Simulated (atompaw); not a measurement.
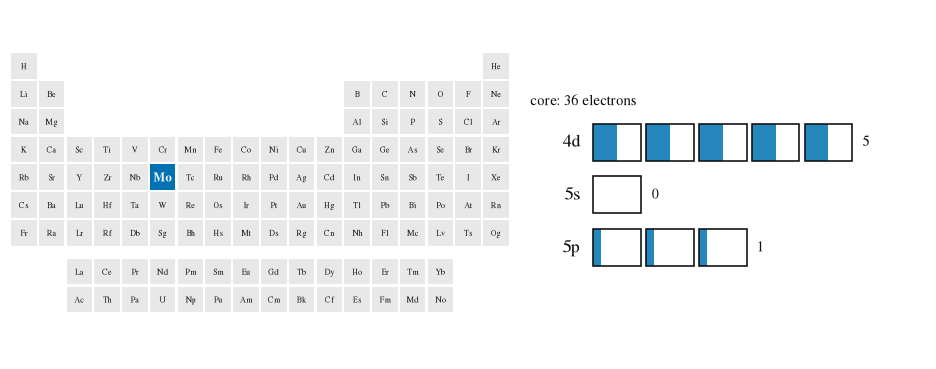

Figure 1. Left, the place of molybdenum in the periodic table; right, the valence shells of the reference configuration: a box for each of the 2l + 1 orbitals, shaded by the share of the shell that is filled, with the electron count at the right.

## Pseudopotential generation for Mo

System: molybdenum (Mo, Z = 42), core [Kr], reference valence 4d5 5s0 5p1, valence charge 6.
Method: PAW (atompaw) potential, PBEsol, scalar-relativistic, made with atompaw 4.2.0.5.

**Input file**
```
Mo 42
GGA-PBESOL scalarrelativistic loggrid 1500 logderivrange -2 5 176
5 5 4 0 0 0
5 0 0
5 1 1
4 2 5
0 0 0
c
c
c
c
v
c
c
c
v
c
v
2
3.00 2.60 2.35 2.35
y
0.55
n
y
4.65
n
y
1.2
n
custom rrkj vanderbiltortho sinc
3 0.5 vpsmatchnc
3.00
3.00
3.00
3.00
3.00
2.80
```

The lines that ask for output files, and the closing END, are left off the end of the input.

Run as:
```bash
atompaw < Mo.input > Mo.log
```

**Output**
```
 Completed calculations for Mo (AE)

 Exchange-correlation type: GGA, Perdew-Burke-Ernzerhof modified (PBEsol)

 Radial integration grid is logarithmic
 r0 =   2.0453037E-04 h =   8.5902757E-03   n =      1500 rmax =   8.0000000E+01

 Scalar relativistic calculation

 AEatom converged in  35 iterations
   nz     =  42.00
   delta  =       2.564862778518E-15

 All Electron Orbital energies:
  n  l      occupancy      energy
  1  0      2.0000000E+00 -1.4561277E+03
  2  0      2.0000000E+00 -2.0574973E+02
  3  0      2.0000000E+00 -3.5082312E+01
  4  0      2.0000000E+00 -4.8266823E+00
  5  0      0.0000000E+00 -3.6879457E-01
  2  1      6.0000000E+00 -1.8398417E+02
  3  1      6.0000000E+00 -2.7951101E+01
  4  1      6.0000000E+00 -2.9279843E+00
  5  1      1.0000000E+00 -1.2852279E-01
  3  2      1.0000000E+01 -1.6339172E+01
  4  2      5.0000000E+00 -3.7084593E-01

 Total energy
   Total                    :    -8092.64053347852678

 ---
 Completed calculations for Mo (SC)

 Exchange-correlation type: GGA, Perdew-Burke-Ernzerhof modified (PBEsol)

 Radial integration grid is logarithmic
 r0 =   2.0453037E-04 h =   8.5902757E-03   n =      1500 rmax =   8.0000000E+01

 Scalar relativistic calculation

 SCatom converged in   3 iterations
   nz     =  42.00
   delta  =       9.613445107823E-17

 Valence Electron Orbital energies:
  n  l      occupancy      energy
   5  0      0.0000000E+00 -3.6879457E-01
   5  1      1.0000000E+00 -1.2852279E-01
   4  2      5.0000000E+00 -3.7084593E-01

 Total energy
   Total                    :    -8092.64053349089500
   Valence                  :     -251.56768448818681

 PAW parameters:
       lmax =            2
         rc =    3.0055958373128777
        irc =         1118
   rc_shape =    2.6195993674391613
    rc_vloc =    2.3629943488496887
    rc_core =    2.3629943488496887
   Vloc: VPS match (norm-conservation) with l= 3;e=   5.0000E-01
   Projector type: RRKJ pseudization + Vanderbilt ortho.
   Sinc^2 compensation charge shape zeroed at   2.6196E+00

 Number of basis functions     6
 No.   n  nodes  l      Energy         Cp coeff         Occ
  1    5    4    0   -0.3687946E+00  0.1211672E+03  0.0000000E+00
  2  999    5    0    0.5500000E+00  0.5612630E+01  0.0000000E+00
  3    5    3    1   -0.1285228E+00  0.1644350E+02  0.1000000E+01
  4  999    4    1    0.4650000E+01  0.9214999E+00  0.0000000E+00
  5    4    1    2   -0.3708459E+00  0.1606388E+01  0.5000000E+01
  6  999    2    2    0.1200000E+01 -0.1495774E+01  0.0000000E+00

 Eigenvalues of overlap operator (in the basis of projectors):
    1        2.90407032E-02
    2        3.07827985E+00
    3        3.62996139E+00
    4        5.10199684E+01
    5        8.94650517E+01
    6        5.08872601E+02

 Orbital leakage outside PAW augmentation regions
   orb  is_core?  %out_of_sphere
   1 0    T           0.00
   2 0    T           0.00
   3 0    T           0.00
   4 0    T           0.04
   5 0    F          60.54
   2 1    T           0.00
   3 1    T           0.00
   4 1    T           0.29
   5 1    F          86.27
   3 2    T           0.00
   4 2    F          12.81

 Summary of PAW energies
   Total valence energy     :   -251.56769113029330
   Smooth energy            :      4.80150689626398
   One center               :   -256.36919802655729
   Smooth kinetic           :      5.67873693182356
   Vloc energy              :     -1.34788513530805
   Smooth exch-corr         :     -3.18406046908440
   One-center xc            :   -239.22518339673843
```

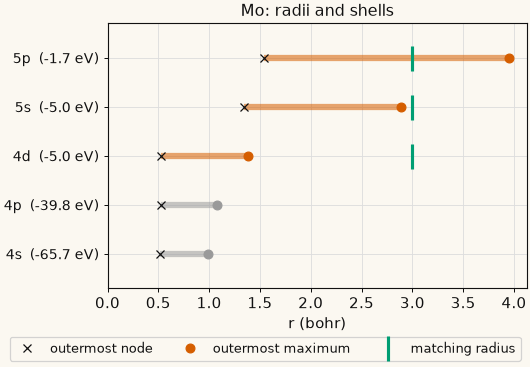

Figure 2. Outer shells of the all-electron reference atom: each bar runs from the outermost node (or the nucleus) to the outermost maximum of u(r); the tick is the radius chosen for the pseudo-wave. Shells without a tick have no pseudo-wave of their own. Levels, nodes and maxima are from ld1.x, scalar-relativistic.

- Radii against the shells: 4d: 3.00 bohr, outside the maximum; 5s: 3.00 bohr, outside the maximum; 5p: 3.00 bohr, between node and maximum.

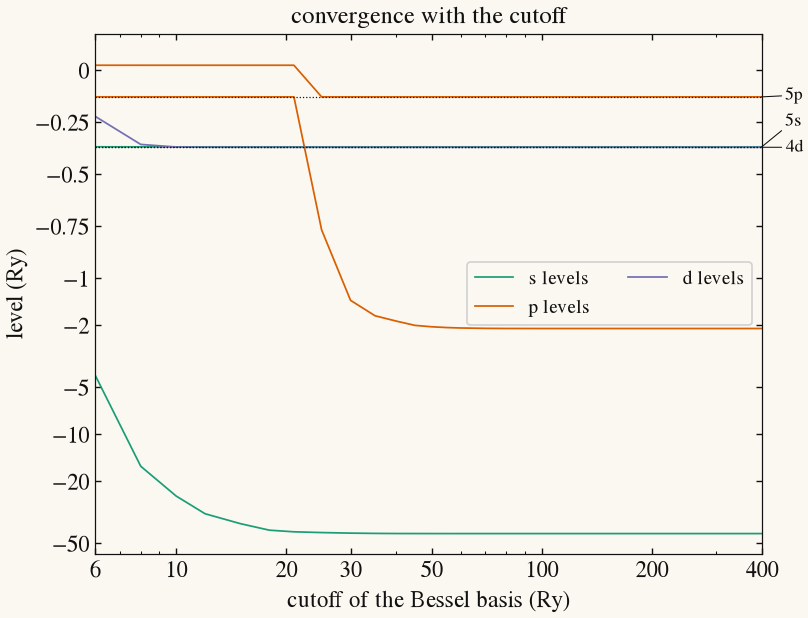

Figure 3. The pseudo-atom Hamiltonian at the reference potential is diagonalised in spherical Bessel functions (20 bohr box) up to the cutoff. Curves: the lowest levels of each channel that holds a bound state. Dotted lines: the all-electron valence levels.

- Ghost states: below the valence levels: s at -589.7 eV, p at -28.6 eV. A ghost is a state of the pseudo-atom that lies below a valence level of its channel, or is bound in a channel without one, and matches no all-electron valence level; bound levels above the valence ones can be real empty states. In Ry: s -43.35, p -2.10.
- Onset of the ghost: the lowest s curve lies clearly below the lowest valence level of its channel already at the lowest cutoff, 6 Ry, and ends at -43.35 Ry.
- All-electron valence levels: 5s: -0.37 Ry; 5p: -0.13 Ry; 4d: -0.37 Ry.

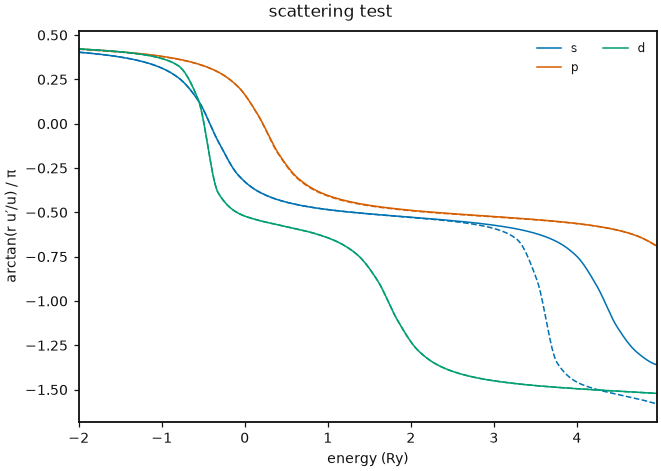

Figure 4. Unwrapped phase arctan(r u′/u) in units of π against energy, all-electron (solid) and pseudo (dashed); the pseudo phase is matched to the all-electron one at the reference energy. Here u = r R(r).

- First channel to depart above its reference energy: the s channel: its phase error passes 0.05 rad 3.3 Ry above its reference energy, while p stays within 0.05 rad to the top of the range.
- Ghost states: Going away from the reference energies, the phases part by more than π/2 in: s at about 3.7 Ry (above its reference energy, pseudo phase lower). Such a step is either a state that only one of the two atoms has or an ordinary level shifted in energy. The separate test gives: ghost states below the valence levels: s at -589.7 eV, p at -28.6 eV. The bound ghosts lie below the range of the plot.
- Range over which the phases agree within 0.05 rad: s: up to about 2.9 Ry; p: over the whole range drawn; d: over the whole range drawn.
- Poles, where the radial function vanishes at the test radius: s: all-electron at 1.3 Ry, pseudo at 1.3 and 4.3 Ry; p: all-electron at 2.3 Ry, pseudo at 2.2 Ry; d: all-electron at -0.1 and 4.2 Ry, pseudo at -0.1 and 4.2 Ry.

**Key numbers**

- outcome: generated, with a ghost state
- cutoffs needed: 10 Ry and 18 Ry (the cutoffs, on a coarse ladder, from which the occupation-weighted sum of valence levels, in a spherical-Bessel basis at the reference potential, stays within 10 and 1 mRy of its value at 400 Ry); ghost states and empty shells don't enter this sum
- ghost test: ghost states below the valence levels: s at -589.7 eV, p at -28.6 eV (spherical-Bessel basis up to 400 Ry, 20 bohr box)
- lowest eigenvalue of the overlap operator S in a Bessel basis (separate test): 0.079 (s channel)
- overlap eigenvalues printed by atompaw (projector basis): 0.029, 3.08, 3.63, 51, 89.5, 509
- share of each valence orbital outside the PAW sphere: 5s 61 %, 5p 86 %, 4d 13 %
- range over which the phases arctan(r u′/u) at the test radius agree within 0.05 rad (a looser test near the poles than one of phase shifts): s: up to about 2.9 Ry; p: over the whole range computed; d: over the whole range computed
- valence energy, all-electron and PAW: −251.5677 and −251.5677 Ry
- hardware: 1 CPU thread, shared host
- wall time: 4.5 s

**Notes**

The potential has a bound ghost state, so it can't be used as it stands.
